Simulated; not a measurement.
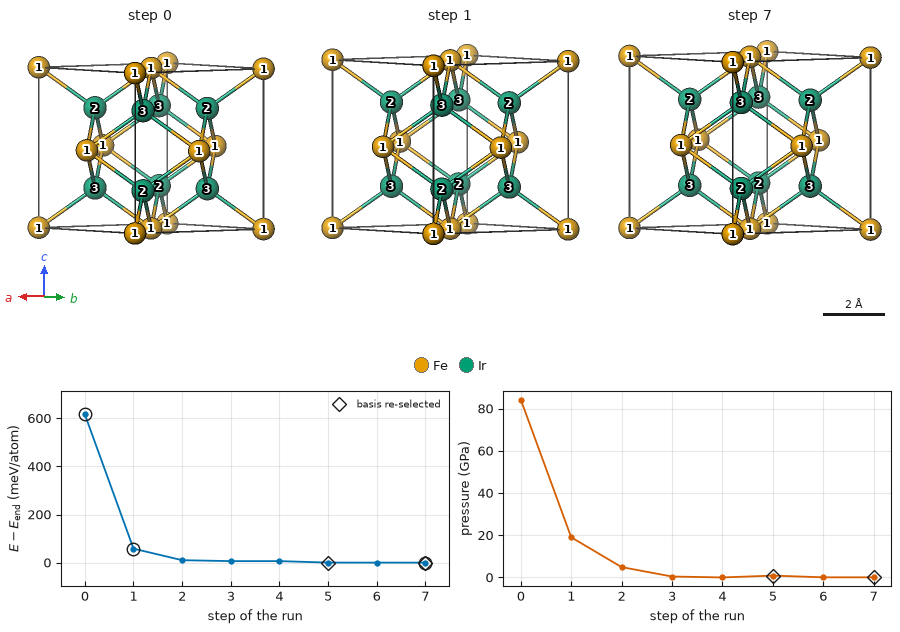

Frames of a relaxation of a crystal of FeIr$_{2}$ (built on the fluorite_225 type) (coarse preliminary run), marked on the history of the run. A ball-and-stick model of the conventional cell (4 times the calculation's cell), seen from a free direction. Lengths and directions refer to the drawn axes.

Case: fluorite type (Fm-3m, No. 225).

Method: DFT PBE, scalar-relativistic, plane waves, PAW. (plane-wave cutoff 420 eV; k-point mesh 6 × 6 × 6; occupations gaussian; smearing width 0.1 eV; collinear spin; cell and atoms relaxed; force threshold 0.04 eV/Å; at most 70 steps)

Q: Describe the path.

A: No atom moves by more than 0.005 Å relative to the cell. The drawn cell changes as follows: a = b = c 5.286 → 5.669 Å (+7.2 %); the volume changes by +23.4 %. Some distances before and after: Ir2–Ir3 2.643 → 2.834 Å, Fe1–Ir2 2.289 → 2.455 Å. The space group stays Fm-3m (No. 225). Over 5 accepted moves (7 points after the start) the energy falls by 616 meV per atom. All forces vanish by symmetry, so only the cell relaxes. Pressure: 84.23 GPa at the start and 0.06 GPa at the end. At 2 points the geometry stayed and the basis and grid were re-selected for the new cell (energy shift of 6.1 meV per atom at most each time). Energy changes below include the shifts from bases selected anew. From step 0 to 1: volume +15.3 %, energy −558 meV per atom. From step 1 to 7: volume +6.9 %, energy −58.1 meV per atom.

Cost: the PBE cell relaxation behind this (3 atoms in its input) took 27 s (wall time) on one thread of Arm Neoverse V1, with a peak memory of 0.33 GiB. Command: `dft run input.yaml --threads 1 --pin off --max-ram 2560MiB --backend cpu --events-out ev --progress --plain --runs-dir out`. The host was shared, and the program was a development build.
